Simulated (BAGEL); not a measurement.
# NEVPT2(8,8)/6-31G(d) (density fitting with qzvpp-jkfit, spherical functions) run of LiBr (SMILES [Li][Br])

What is the vertical ionisation energy of LiBr at NEVPT2(8,8)/6-31G* (density fitting with qzvpp-jkfit, spherical functions)? 

The results are computed with BAGEL 1.2.2.

11 further runs of the same task are left out: 1 that didn't finish, 10 set aside as unsound or not needed. Runs told in other sessions of the task aren't counted.

**1. The system as given**

LiBr: 2 atoms, total charge 0, spin state singlet. SMILES: `[Li][Br]`. The shape is that of a PBE0-D4/def2-TZVP optimisation.

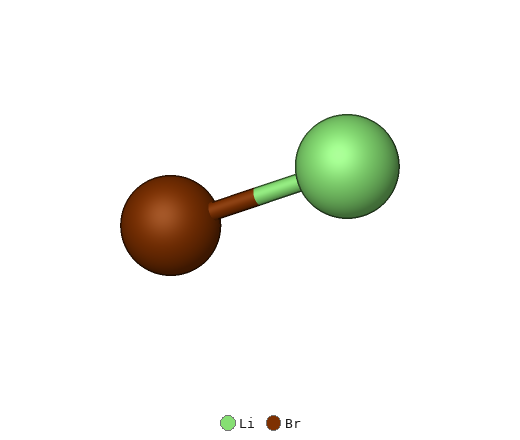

The structure, seen from a chosen angle (lithium green, bromine brown).

**2. The energy at NEVPT2(8,8)/6-31G(d) (density fitting with qzvpp-jkfit, spherical functions)**

The input, input.json:

```json
{ "bagel" : [

{
  "title" : "molecule",
  "basis" : "6-31gs.json",
  "df_basis" : "qzvpp-jkfit",
  "angstrom" : true,
  "geometry" : [
    { "atom" : "Li", "xyz" : [      -0.910300,       0.277700,      -0.476100 ] },
    { "atom" : "Br", "xyz" : [       0.939700,      -0.337900,       0.480100 ] }
  ]
},

{ "title" : "hf" },

{ "title" : "casscf", "nstate" : 1, "nact" : 8, "nclosed" : 15, "maxiter" : 200, "natocc" : true },

{ "title" : "nevpt2", "nstate" : 1, "nact" : 8, "nclosed" : 15, "maxiter" : 200, "natocc" : true, "ncore" : 9 },

{ "title" : "print", "file" : "orbitals.molden", "orbitals" : true }

]}
```

The basis set 6-31G* is read from a file made from the Basis Set Exchange's data (not shown).

Started as:

```
$ BAGEL_NUM_THREADS=1 BAGEL input.json > input.out
```

The log of the run:

```text
* using 1 threads per process

  ===============================================================
  ===============================================================

  *** Geometry ***

  { "atom" : "Li", "xyz" : [     -1.720218,      0.524777,     -0.899699 ] },
  { "atom" : "Br", "xyz" : [      1.775776,     -0.638538,      0.907258 ] },

  Number of auxiliary basis functions:      317

  Since a DF basis is specified, we compute 2- and 3-index integrals:
    o Being stored without compression. Storage requirement is 0.005 GB

  Number of basis functions:       46
  Number of electrons      :       38

    * METHOD: MOLECULE                             0.09

  *** RHF ***

  === Nuclear Repulsion ===
    25.5866589776

      * DIIS with orbital gradients will be used.

  === RHF iteration (6-31gs.json) ===
      0      -2579.60183116          0.00961978           0.02
      1      -2579.63062525          0.00575702           0.02
      2      -2579.63436691          0.00034790           0.02
      3      -2579.63443355          0.00010104           0.02
      4      -2579.63443907          0.00001793           0.02
      5      -2579.63443926          0.00000533           0.02
      6      -2579.63443927          0.00000175           0.02
      7      -2579.63443927          0.00000034           0.02
      8      -2579.63443927          0.00000005           0.02
      9      -2579.63443927          0.00000001           0.02
     10      -2579.63443927          0.00000000           0.02
    * SCF iteration converged.

    * Permanent dipole moment:
           (    2.516938,    -0.837528,     1.300917) a.u.

    * METHOD: HF                                   0.32

  ---------------------------
      CASSCF calculation
  ---------------------------

    * nstate   :      1
    * nclosed  :     15
    * nact     :      8
    * nvirt    :     23
  === CASSCF iteration (6-31gs.json) ===

    * Using the second-order algorithm

      0  0     -2579.63530009     3.06e-04      0.04

      1  0     -2579.64979672     2.34e-03      0.14

      2  0     -2579.66710350     1.02e-03      0.13

      3  0     -2579.67566659     6.19e-04      0.13

      4  0     -2579.67931166     6.93e-04      0.13

      5  0     -2579.68145715     4.37e-04      0.14

      6  0     -2579.68221627     1.95e-04      0.14

      7  0     -2579.68253835     1.06e-04      0.14

      8  0     -2579.68278084     8.81e-05      0.14

      9  0     -2579.68302782     8.97e-05      0.14

     10  0     -2579.68326039     8.54e-05      0.14

     11  0     -2579.68341526     6.57e-05      0.14

     12  0     -2579.68348300     4.06e-05      0.14

     13  0     -2579.68350418     2.17e-05      0.14

     14  0     -2579.68350958     1.07e-05      0.13

     15  0     -2579.68351081     5.15e-06      0.13

     16  0     -2579.68351108     2.44e-06      0.13

     17  0     -2579.68351114     1.16e-06      0.13

     18  0     -2579.68351115     5.46e-07      0.14

     19  0     -2579.68351115     2.58e-07      0.13

     20  0     -2579.68351116     1.22e-07      0.13

     21  0     -2579.68351116     5.83e-08      0.14

     22  0     -2579.68351116     2.81e-08      0.13

     23  0     -2579.68351116     1.44e-08      0.14

     24  0     -2579.68351116     1.04e-08      0.12

     25  0     -2579.68351116     1.24e-08      0.12

     26  0     -2579.68351116     1.78e-08      0.12

     27  0     -2579.68351116     2.63e-08      0.12

     28  0     -2579.68351116     3.89e-08      0.12

     29  0     -2579.68351116     5.76e-08      0.13

     30  0     -2579.68351116     8.53e-08      0.12

     31  0     -2579.68351116     1.26e-07      0.12

     32  0     -2579.68351116     1.87e-07      0.12

     33  0     -2579.68351116     2.77e-07      0.11

     34  0     -2579.68351116     4.10e-07      0.12

     35  0     -2579.68351117     6.08e-07      0.12

     36  0     -2579.68351118     9.00e-07      0.12

     37  0     -2579.68351121     1.33e-06      0.12

     38  0     -2579.68351127     1.97e-06      0.13

     39  0     -2579.68351140     2.92e-06      0.12

     40  0     -2579.68351169     4.33e-06      0.13

     41  0     -2579.68351232     6.41e-06      0.12

     42  0     -2579.68351372     9.51e-06      0.12

     43  0     -2579.68351679     1.41e-05      0.13

     44  0     -2579.68352357     2.10e-05      0.12

     45  0     -2579.68353865     3.15e-05      0.13

     46  0     -2579.68357275     4.79e-05      0.13

     47  0     -2579.68365273     7.50e-05      0.13

     48  0     -2579.68385553     1.25e-04      0.13

     49  0     -2579.68445624     2.29e-04      0.13

     50  0     -2579.68662119     4.42e-04      0.12

     51  0     -2579.69150456     4.57e-04      0.13

     52  0     -2579.69326083     1.26e-04      0.14

     53  0     -2579.69338151     2.83e-05      0.13

     54  0     -2579.69338765     7.08e-06      0.13

     55  0     -2579.69338797     1.86e-06      0.13

     56  0     -2579.69338799     4.97e-07      0.13

     57  0     -2579.69338799     1.34e-07      0.14

     58  0     -2579.69338799     3.58e-08      0.13

     59  0     -2579.69338799     9.57e-09      0.13

    * Second-order optimization converged. *

     guess   0:   closed 1111....             open ........

  === FCI iteration ===

      0  0     -2579.63424661     4.88e-03      0.00
      1  0     -2579.69142238     1.12e-03      0.00
      2  0     -2579.69334217     1.77e-04      0.00
      3  0     -2579.69338650     2.99e-05      0.00
      4  0     -2579.69338791     6.79e-06      0.00
      5  0     -2579.69338799     1.23e-06      0.00
      6  0     -2579.69338799     1.96e-07      0.00
      7  0     -2579.69338799     3.41e-08      0.00
      8  0     -2579.69338799     5.44e-09      0.00
      9  0     -2579.69338799     7.26e-10      0.00
     10  0     -2579.69338799     1.04e-10      0.00
     11  0 *   -2579.69338799     1.55e-11      0.00

     * ci vector, state   0, <S^2> = -0.0000
       2222....    -0.9848834675

    * METHOD: CASSCF                               7.75

    * freezing 9 orbitals

  === DF-NEVPT2 calculation ===

    * 3-index integral transformation done
    * assembly done

      NEVPT2 correlation energy:   -0.1987003922      0.04

          (+0)     -0.0941827997
          (+0)'    -0.0049080964
          (+1)     -0.0338935256
          (+1)'    -0.0001349727
          (+2)     -0.0041592275
          (-1)     -0.0040826818
          (-1)'    -0.0257937818
          (-2)     -0.0315453068

      NEVPT2 total energy:       -2579.8920883804

    * METHOD: NEVPT2                               9.20

    * METHOD: PRINT                                0.01

  ===============================================================
```

It took 18 s on 1 thread of Arm Neoverse V1, shared host; peak memory 0.55 GiB.

**3. The doublet cation**

The input, input.json:

```json
{ "bagel": [

{
  "title": "molecule",
  "basis": "6-31gs.json",
  "df_basis": "qzvpp-jkfit",
  "angstrom": "true",
  "geometry": [
    { "atom": "Li", "xyz": [   -0.910300,    0.277700,   -0.476100 ] },
    { "atom": "Br", "xyz": [    0.939700,   -0.337900,    0.480100 ] }
  ]
},
{ "title": "hf", "charge": 2 },
{ "title": "casscf", "nstate": 1, "nact": 8, "nclosed": 15, "charge": 1, "nspin": 1, "maxiter": 200, "natocc": "true" },
{
  "title": "nevpt2",
  "nstate": 1,
  "nact": 8,
  "nclosed": 15,
  "charge": 1,
  "nspin": 1,
  "maxiter": 200,
  "natocc": "true",
  "ncore": 9
},
{ "title": "print", "file": "orbitals.molden", "orbitals": "true" }

]}
```

The basis set 6-31G* is read from a file made from the Basis Set Exchange's data (not shown).

Started as:

```
$ BAGEL_NUM_THREADS=1 BAGEL input.json > input.out
```

The log of the run:

```text
* using 1 threads per process

  ===============================================================
  ===============================================================

  *** Geometry ***

  { "atom" : "Li", "xyz" : [     -1.720218,      0.524777,     -0.899699 ] },
  { "atom" : "Br", "xyz" : [      1.775776,     -0.638538,      0.907258 ] },

  Number of auxiliary basis functions:      317

  Since a DF basis is specified, we compute 2- and 3-index integrals:
    o Being stored without compression. Storage requirement is 0.005 GB

  Number of basis functions:       46
  Number of electrons      :       38

    * METHOD: MOLECULE                             0.09

  *** RHF ***

  === Nuclear Repulsion ===
    25.5866589776

      * DIIS with orbital gradients will be used.

  === RHF iteration (6-31gs.json) ===
      0      -2578.57009534          0.00995098           0.02
      1      -2578.61142043          0.00344987           0.02
      2      -2578.61236525          0.00088405           0.02
      3      -2578.61244803          0.00006523           0.02
      4      -2578.61244960          0.00001141           0.02
      5      -2578.61244964          0.00000179           0.02
      6      -2578.61244964          0.00000039           0.02
      7      -2578.61244964          0.00000003           0.02
      8      -2578.61244964          0.00000001           0.02
    * SCF iteration converged.

    * Permanent dipole moment:
           (    2.485072,    -0.826924,     1.284446) a.u.

    * METHOD: HF                                   0.28

  ---------------------------
      CASSCF calculation
  ---------------------------

    * nstate   :      1
    * nclosed  :     15
    * nact     :      8
    * nvirt    :     23
  === CASSCF iteration (6-31gs.json) ===

    * Using the second-order algorithm

      0  0     -2579.31132914     1.47e-02      0.03

      1  0     -2579.32836625     9.55e-04      0.13

      2  0     -2579.35103734     1.19e-03      0.12

      3  0     -2579.36609534     8.63e-04      0.12

      4  0     -2579.38051906     6.76e-04      0.12

      5  0     -2579.38336142     1.54e-04      0.12

      6  0     -2579.38343154     2.80e-05      0.13

      7  0     -2579.38343274     4.78e-06      0.12

      8  0     -2579.38343277     8.04e-07      0.12

      9  0     -2579.38343277     1.36e-07      0.12

     10  0     -2579.38343277     2.31e-08      0.12

     11  0     -2579.38343277     3.98e-09      0.12

    * Second-order optimization converged. *

     guess   0:   closed 111.....             open ...1....

  === FCI iteration ===

      0  0     -2579.32190661     5.49e-03      0.00
      1  0     -2579.38128744     1.26e-03      0.00
      2  0     -2579.38337883     2.01e-04      0.00
      3  0     -2579.38343101     3.65e-05      0.00
      4  0     -2579.38343272     6.09e-06      0.00
      5  0     -2579.38343277     8.95e-07      0.00
      6  0     -2579.38343277     1.61e-07      0.00
      7  0     -2579.38343277     2.95e-08      0.00
      8  0     -2579.38343277     4.79e-09      0.00
      9  0     -2579.38343277     8.08e-10      0.00
     10  0     -2579.38343277     1.41e-10      0.00
     11  0 *   -2579.38343277     2.86e-11      0.00

     * ci vector, state   0, <S^2> = 0.7500
       222a....    -0.9836950947
       a22b...a    -0.0542723701

    * METHOD: CASSCF                               1.43

    * freezing 9 orbitals

  === DF-NEVPT2 calculation ===

    * 3-index integral transformation done
    * assembly done

      NEVPT2 correlation energy:   -0.1799418061      0.04

          (+0)     -0.0898276298
          (+0)'    -0.0046482845
          (+1)     -0.0373391059
          (+1)'    -0.0003025351
          (+2)     -0.0051873688
          (-1)     -0.0033655082
          (-1)'    -0.0214971284
          (-2)     -0.0177742453

      NEVPT2 total energy:       -2579.5633745773

    * METHOD: NEVPT2                               8.83

    * METHOD: PRINT                                0.01

  ===============================================================
```

Wall time 11 s (1 thread of Arm Neoverse V1, shared host); peak memory 0.53 GiB.

**4. Outcome**

Level: NEVPT2(8,8)/6-31G* (density fitting with qzvpp-jkfit, spherical functions), 9 core orbitals frozen.

| quantity | value |
| --- | --- |
| singlet LiBr: total energy | -2579.89209 Eh |
| doublet cation: total energy | -2579.56337 Eh |
| vertical ionisation energy (to the doublet cation) | 8.945 eV |

The vertical ionisation energy comes to 8.94 eV (863 kJ/mol).
